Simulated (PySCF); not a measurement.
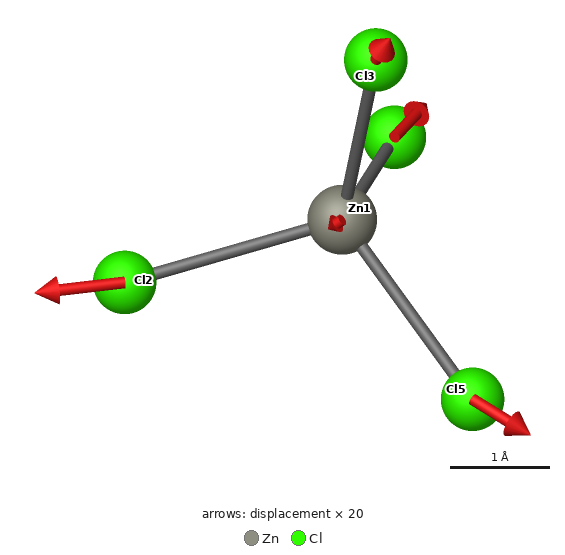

This is a relaxation of ZnCl$_{4}$ (charge −2). The starting structure is drawn; red arrows show the displacements, magnified 20 times. The two geometries are superimposed by the best rigid fit.

A ball-and-stick model, seen from a free direction.

The start comes from GFN2-xTB.

Theory: PBE0-D3(BJ)/def2-SVP geometry optimisation, gas phase (PySCF 2.14.0, density-fitted response routines). 

**Which element moves most?**

Chlorine: up to 0.047 Å, against 0.010 Å for zinc.

**What did the optimiser do to the structure, and how much energy did it gain?**

The largest move after the best rigid fit is that of a Cl atom, 0.047 Å. Largest moves by element: Cl 0.047 Å, Zn 0.010 Å. Near-neighbour distances that change, for instance: Cl–Zn 2.305 → 2.342 Å. Over 3 geometry steps the energy falls by 0.020 eV. The largest force component goes from 0.32 to 0.015 eV/Å.

Limits of the set-up: the basis has no diffuse functions, which an anion needs.

The PBE0-D3(BJ)/def2-SVP geometry optimisation behind this (5 atoms in its input) needed 21 s on one thread (processor not recorded).
